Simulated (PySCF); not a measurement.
CH$_{7}$FSi$_{2}$ (SMILES C[SiH2][SiH2]F)

Input file:

```
{"job": {"kind": "nmr", "xc": "PBE0", "basis": "pcSseg-1"}, "charge": 0, "multiplicity": 1}
C     -1.641219     0.201825     0.565796
Si    -0.305379    -0.641179    -0.489857
Si     1.731419     0.379694    -0.129652
F      2.882562    -0.665134    -0.573461
H     -1.689884     1.269941     0.371676
H     -1.452365     0.070720     1.627706
H     -2.622697    -0.211942     0.355761
H     -0.306696    -2.075364    -0.157899
H     -0.730685    -0.554509    -1.897289
H      2.100631     0.680017     1.252770
H      2.039736     1.548600    -0.951515
```

Launched as:

```sh
OMP_NUM_THREADS=1 python probes_run.py task.json out
```

Geometry: GFN2-xTB.

Computed with PBE0/pcSseg-1, SCF density, gas phase, non-relativistic (PySCF 2.14.0).

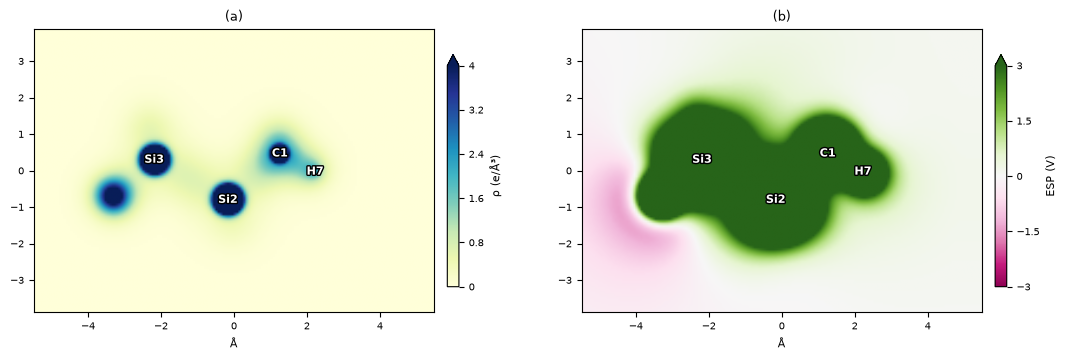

Figure 1. (a) electron density; (b) electrostatic potential on the plane of atoms Si2, C1 and H7.

What do the fields say about this system?

The plane passes through C, Si and H nuclei.
C–Si (1.90 Å): ρ at the midpoint is about 0.9 e/Å³.
Si–Si (2.31 Å): ρ at the midpoint is about 0.7 e/Å³.
C–H (1.09 Å): the density is about 2 e/Å³ at the midpoint.
In this plane, outside the dense part of the molecule, the potential is most negative (−1.4 V) near F4, which lies off the plane.

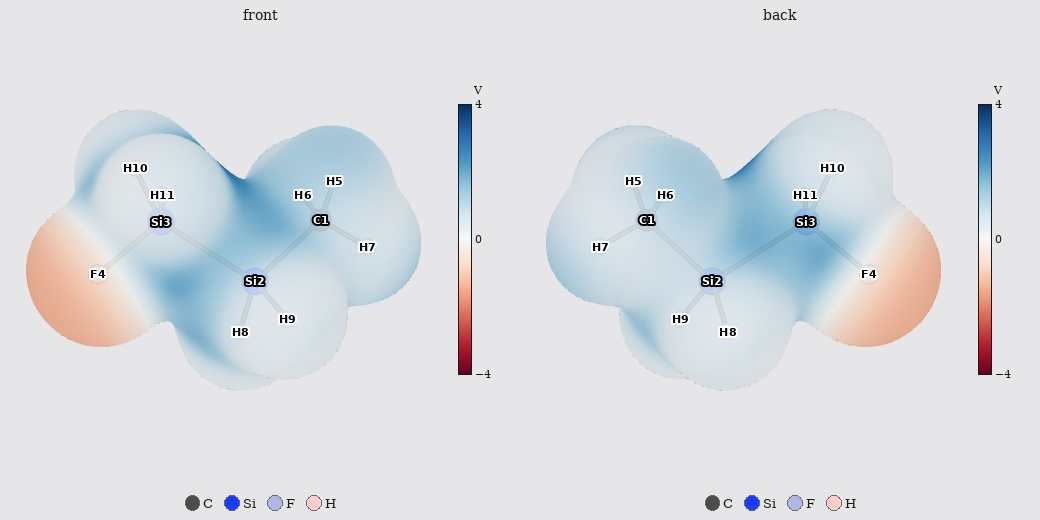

Figure 2. The molecular electrostatic potential painted on the density surface at 0.004 e/bohr³, seen from the front and from behind; red is negative and blue positive.

Which sites attract a positive test charge, and which a negative one?

A positive charge is drawn to the negative regions and a negative charge to the positive ones. The most negative region (about −1.3 V) lies over F4, the most positive (about +2.9 V) over Si3.

Time and hardware: the PBE0/pcSseg-1 NMR shielding run behind this (11 atoms in its input) took 10 s on one thread of Arm Neoverse V2, with a peak memory of 0.53 GiB. The host was shared with other jobs.
